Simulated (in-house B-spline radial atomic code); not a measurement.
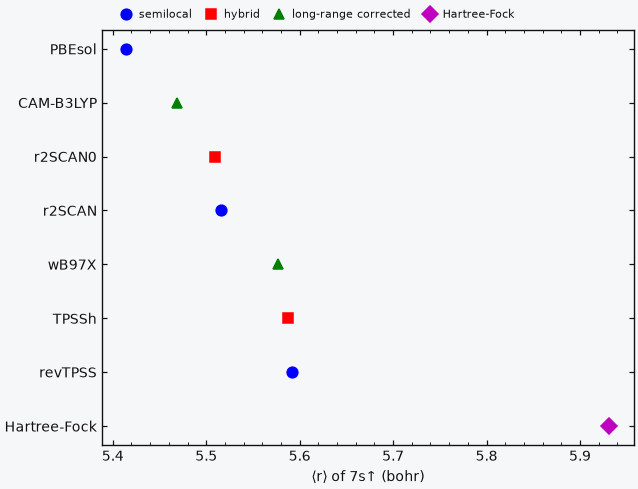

A free Fr atom; electrons: [Rn] 7s1 (high spin). All runs are scalar-relativistic, spin-polarised and spherical, computed with an in-house B-spline radial code (spin-free X2C). Hartree-Fock is the average over the configuration. The plot shows the mean radius (bohr) of the 7s up orbital by 8 methods.

### How much do the methods differ, and in which order?

The most compact is PBEsol (5.414) and the most diffuse Hartree-Fock (5.931), a spread of 9.3 %. In order (bohr): PBEsol (5.414), CAM-B3LYP (5.468), r2SCAN0 (5.510), r2SCAN (5.516), wB97X (5.576), TPSSh (5.588), revTPSS (5.592), Hartree-Fock (5.931).

Timing: 8 timed runs behind this took 0.23 to 2.3 s of wall time each (median 0.55 s), on one thread (processor not recorded).
